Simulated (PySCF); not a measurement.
## Electronic structure of C₅H₁₂FOPSi in real space

```xyz
21

C     3.1059   -0.0956    0.0820
P     1.4459    0.1512   -0.6053
O     1.3804    0.2156   -2.1026
C     0.7891    1.6638    0.1923
C    -0.6392    1.9429   -0.2985
Si   -1.8032    0.5525    0.1772
F    -3.2551    0.7684   -0.5317
C    -1.0366   -1.0588   -0.3986
C     0.4131   -1.1924    0.0909
H     3.5046   -1.0476   -0.2969
H     3.0999   -0.1108    1.1817
H     3.7574    0.7156   -0.2736
H     0.8392    1.5515    1.2897
H     1.4709    2.4870   -0.0781
H    -0.6271    2.0082   -1.4000
H    -1.0044    2.9106    0.0811
H    -2.0374    0.5338    1.6536
H    -1.0380   -1.0552   -1.5021
H    -1.6419   -1.9210   -0.0757
H     0.8602   -2.1434   -0.2444
H     0.4842   -1.1740    1.1925
```

Geometry: PBE0-D3(BJ)/def2-SVP.

Level of theory: PySCF 2.14.0, wB97X-D/def2-SVPD, SCF density, gas phase.

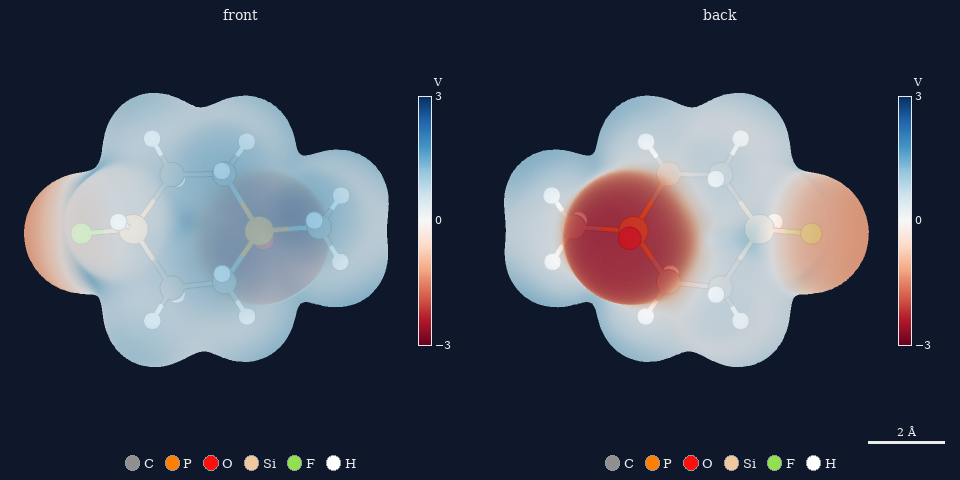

Figure 1. The molecular electrostatic potential painted on the density surface at 0.002 e/bohr³, seen from the front and from behind; red is negative and blue positive.

Question: Where is the surface potential most negative and most positive?

Answer: The most negative region (about −2.4 V) lies over O3, the most positive (about +1.4 V) over Si6 and H11. O3 is a likely acceptor of a hydrogen bond.

Question: How polar is the molecule by this calculation?

Answer: Its dipole moment is 4.94 D.

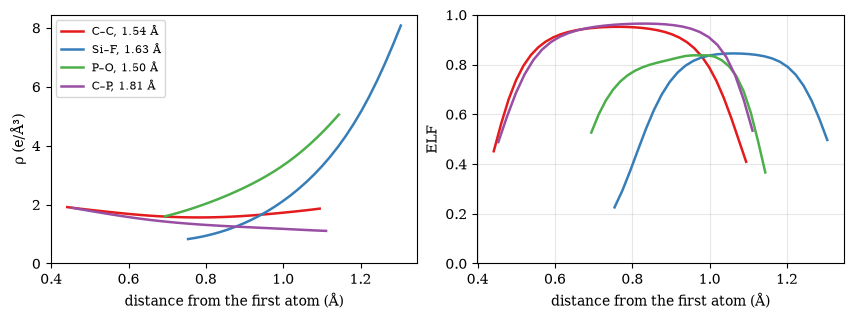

Figure 2. Electron density and electron localisation function along straight lines between neighbouring atoms. The curves leave out the atomic cores.

Question: What can be read from the curves?

Answer: C–C (1.54 Å): ρ at the midpoint is about 1.6 e/Å³; the ELF peaks at about 0.95 between the atoms: localised, covalent bonding.
Si–F (1.63 Å): ρ is about 0.99 e/Å³ halfway; the ELF peaks at about 0.85 in the valence shell of F, 0.6 Å from its nucleus, and is about 0.45 at the midpoint.
P–O (1.50 Å): ρ at the midpoint is about 1.8 e/Å³; the ELF peaks at about 0.85 between the atoms (a polar covalent bond).
C–P (1.81 Å): ρ at the midpoint is about 1.2 e/Å³; the ELF peaks at about 0.95 between the atoms; localised, covalent bonding.

Cost: the TDDFT wB97X-D/def2-SVPD run behind this (21 atoms in its input) needed 8.1 min on one thread of Arm Neoverse V2, with a peak memory of 1.3 GiB. The host was shared with other jobs.
